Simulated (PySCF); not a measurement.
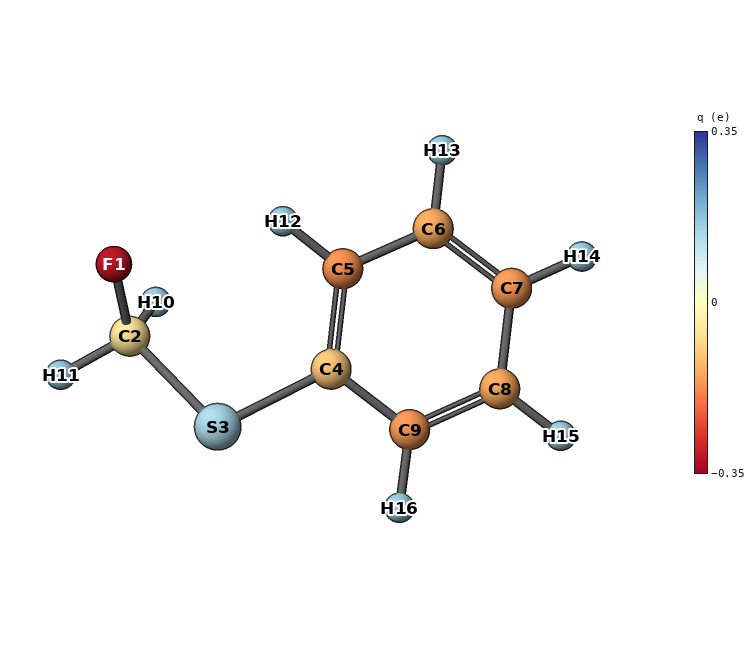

Atoms are coloured by their IAO charges. Computed geometry: GFN2-xTB optimisation. No frequency run is at hand to confirm it as a minimum. Method: PBE0/pcSseg-1, gas phase (PySCF 2.14.0).

**Which atom carries the highest charge (most positive or least negative)?**

H11 (0.17 e).

**And the lowest?**

F1 (−0.31 e).

List the IAO charges.

```
atom  value (e)
  F1      −0.31
  C2      −0.06
  S3       0.14
  C4      −0.10
  C5      −0.17
  C6      −0.14
  C7      −0.16
  C8      −0.14
  C9      −0.16
 H10       0.16
 H11       0.17
 H12       0.16
 H13       0.16
 H14       0.16
 H15       0.16
 H16       0.16
```

Timing: the PBE0/pcSseg-1 NMR shielding run behind this (16 atoms in its input) took 31 s (wall time) on one thread (processor not recorded).
